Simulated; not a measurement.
BN₂H₇S: several calculations on one system

### Relaxation

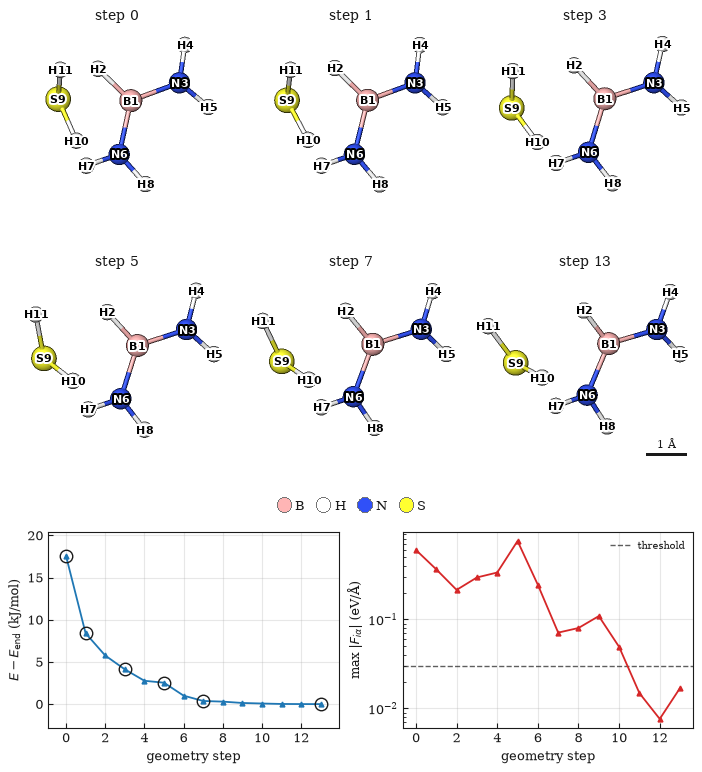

Frames of a relaxation of BN₂H₇S, marked on the history of the run. Style: ball-and-stick. Shown at a tilt.

The run was meant to prepare an end point of a later path (reaction) calculation, from a guessed geometry; whether the relaxed structure still is that end point isn't judged here.

These are results of an electronic-structure code, RKS PBE-D4/def2-SVP, not measurements.

Input
```yaml
crystal:
  periodic: [false, false, false]
  atoms:
    - { symbol: B, position_ang: [-0.050156, -0.157971, -0.166322] }
    - { symbol: H, position_ang: [-0.072636, -0.515215, 0.982924] }
    - { symbol: "N", position_ang: [1.204341, -0.028255, -0.805703] }
    - { symbol: H, position_ang: [2.074113, -0.072269, -0.280295] }
    - { symbol: H, position_ang: [1.324581, 0.342463, -1.748119] }
    - { symbol: "N", position_ang: [-1.298364, 0.065142, -0.822334] }
    - { symbol: H, position_ang: [-2.183855, -0.179933, -0.385181] }
    - { symbol: H, position_ang: [-1.387494, 0.291631, -1.812487] }
    - { symbol: S, position_ang: [-0.352577, 2.477373, 1.444381] }
    - { symbol: H, position_ang: [-1.063813, 2.032079, 0.368299] }
    - { symbol: H, position_ang: [-0.158339, 1.155956, 1.805636] }
basis:
  gaussian: { orbitals: def2-SVP }
hamiltonian:
  xc: pbe
  dispersion: d4
relax:
  f_tol: 0.03
  max_steps: 50
```

Command:
```bash
dft run input.yaml --threads 2 --pin off --max-ram 3072MiB --backend cpu --events-out ev --progress --plain --runs-dir out
```

Q: Describe the path.

A: After 13 geometry steps the energy has fallen by 17.6 kJ/mol. Largest force component: 0.6 eV/Å at the start, 0.017 eV/Å at the end. H11 moves most after the best rigid fit: 1.29 Å. Largest moves by element: H 1.29 Å, S 0.59 Å, B 0.36 Å, N 0.28 Å. Some distances before and after: S9–H11 1.384 → 1.361 Å, B1–H2 1.204 → 1.219 Å, S9–H10 1.365 → 1.376 Å, B1–N6 1.428 → 1.432 Å. Bond angles that change, for instance: H10–S9–H11 88.1° → 91.4°. From step 0 to 1: H11 moves most (0.20 Å), energy −9.18 kJ/mol. From step 1 to 3: H11 moves most (0.36 Å), energy −4.28 kJ/mol. From step 3 to 5: H atoms move most (0.30 Å), energy −1.59 kJ/mol. From step 5 to 7: H11 moves most (0.24 Å), energy −2.17 kJ/mol. From step 7 to 13: H11 moves most (0.28 Å), energy −0.37 kJ/mol.

### Relaxation

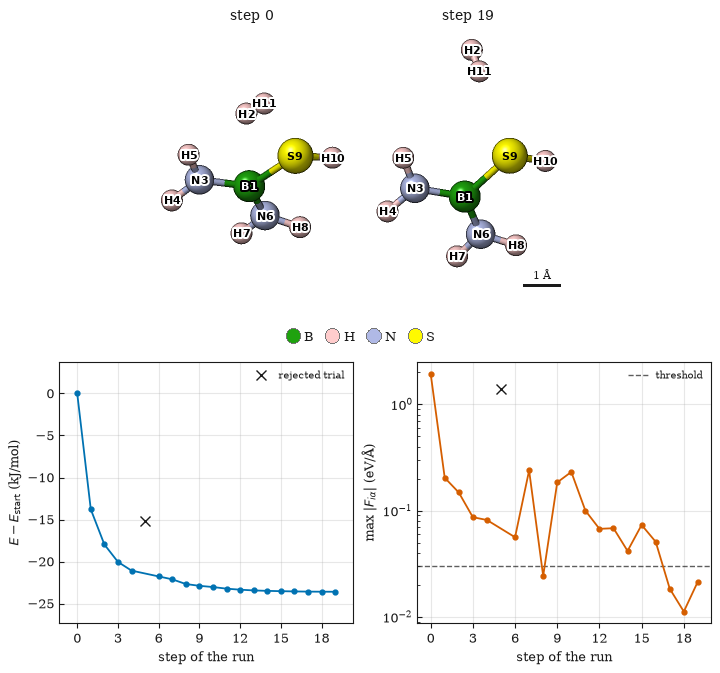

First and last geometry of a relaxation of BN$_{2}$H$_{7}$S, with the history of the run. The picture is a ball-and-stick view, seen at a tilt.

The run was meant to prepare an end point of a later path (reaction) calculation, from a guessed geometry; whether the relaxed structure still is that end point isn't judged here.

These are results of RKS PBE-D4/def2-SVP, not measurements. Settings: no spin polarisation; force threshold 0.03 eV/Å; at most 50 steps.

Q: Did the run converge, and what did it change?

A: It converged. The energy falls by 23.6 kJ/mol in 18 accepted moves (19 points after the start). Largest force component: 1.9 eV/Å at the start, 0.021 eV/Å at the end. The line search rejected the trial step at point 5 of the run, counted from 0. The forces were under the threshold at step 8 (counted from 0), but the run went on from there. The atom that moves furthest after the best rigid fit is H2 (1.77 Å). Largest moves by element: H 1.77 Å, N 0.54 Å, S 0.31 Å, B 0.29 Å. Among the contacts that change: H2–H11 0.722 → 0.772 Å, B1–S9 1.881 → 1.864 Å.

```tsv
step	E − E(0), kJ/mol	largest force component, eV/Å	note
0	0.00	1.9400	
1	-13.79	0.2033	
2	-17.97	0.1478	
3	-20.04	0.0865	
4	-21.08	0.0814	
5	-15.22	1.3983	rejected
6	-21.77	0.0560	
7	-22.11	0.2382	
8	-22.68	0.0242	
9	-22.89	0.1839	
10	-23.03	0.2308	
11	-23.23	0.0998	
12	-23.35	0.0672	
13	-23.44	0.0682	
14	-23.49	0.0417	
15	-23.53	0.0731	
16	-23.56	0.0508	
17	-23.58	0.0184	
18	-23.59	0.0112	
19	-23.59	0.0215
```

Limits of the set-up: the start holds two separate molecules, 2.4 Å apart at their closest, whose relative position is a soft coordinate.

### Path

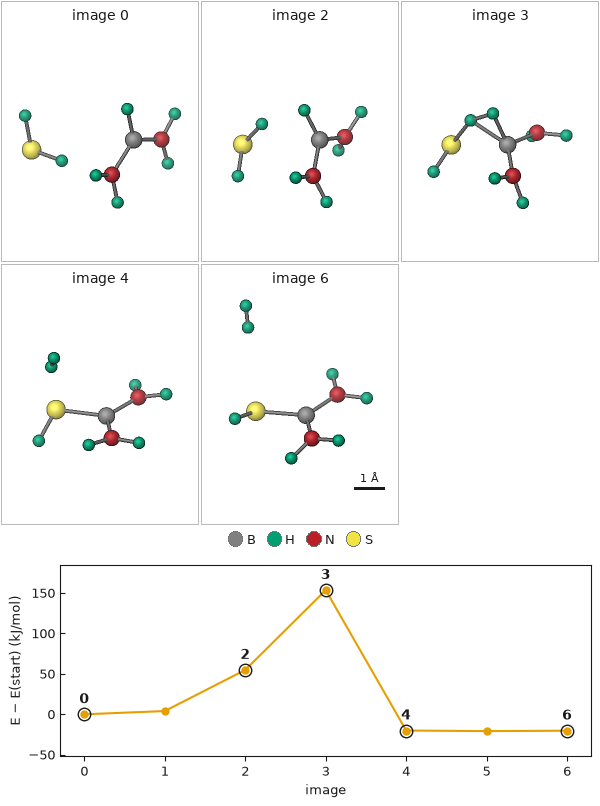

A search for the minimum-energy path of BN$_{2}$H$_{7}$S by the nudged elastic band. Images are numbered from 0 (start) to 6 (end). A ball-and-stick model, seen from a free direction.

Theory: RKS PBE-D4/def2-SVP. Run with 5 movable images; climbing image; force threshold 0.03 eV/Å; iteration limit 60; starting path through a guess of the saddle point.

Describe the mechanism and the energy profile.

The energy climbs by 153.6 kJ/mol to image 3 and then falls by 173.9 kJ/mol, so the end point sits at −20.3 kJ/mol. Image 5 lies below both ends, at −20.8 kJ/mol, which points to an intermediate minimum that so few images don't resolve. Breaking: B–H (1.22 → 4.20 Å), H–S (1.36 → 2.93 Å). Forming: B–S (3.85 → 1.86 Å), H–H (3.81 → 0.77 Å). The band is converged. At the top, the vibrational analysis gives one imaginary mode (744i cm⁻¹), as a transition state must have.

Wall time of the runs: PBE-D4/def2-SVP relaxation (2 runs, 11 atoms), 25 to 35 s each; PBE-D4/def2-SVP vibrational analysis, 66 s; PBE-D4/def2-SVP path search (11 atoms), 5.8 min. They ran on 2 threads of Arm Neoverse V1. The times give a sense of scale, and aren't a controlled comparison. The hosts were shared with other jobs. The program was a development build.
